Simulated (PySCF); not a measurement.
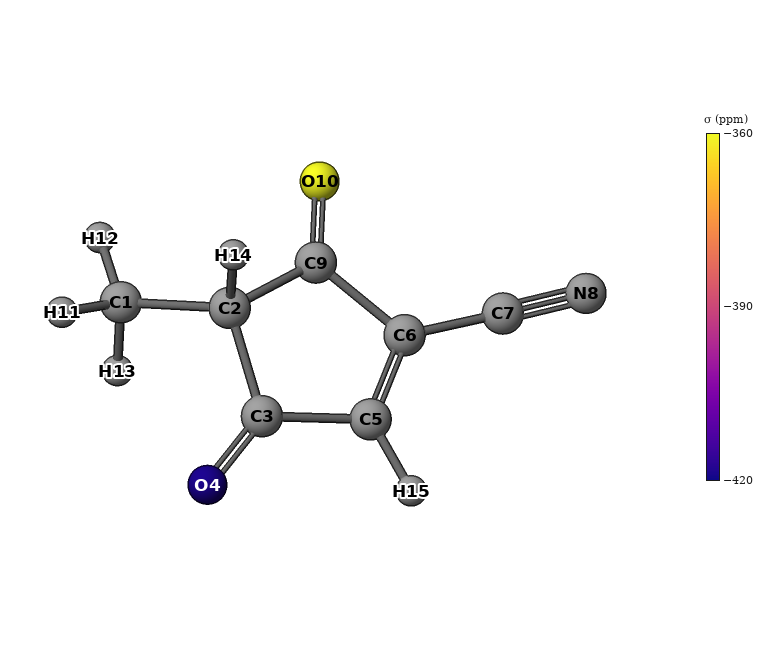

Atoms are coloured by their isotropic NMR shieldings (O only, the others grey). Geometry: a frame of a GFN2-xTB molecular-dynamics simulation, not a minimum. Properties computed with GIAO PBE0/pcSseg-1 NMR shielding, non-relativistic, gas phase (PySCF 2.14.0).

Give the isotropic NMR shieldings of the O atoms atom by atom.

| atom | σ (ppm) |
| --- | --- |
| O4 | −418.5 |
| O10 | −360.5 |

Timing: the PBE0/pcSseg-1 NMR shielding run behind this (15 atoms in its input) took 33 s (wall time) on one thread (processor not recorded).
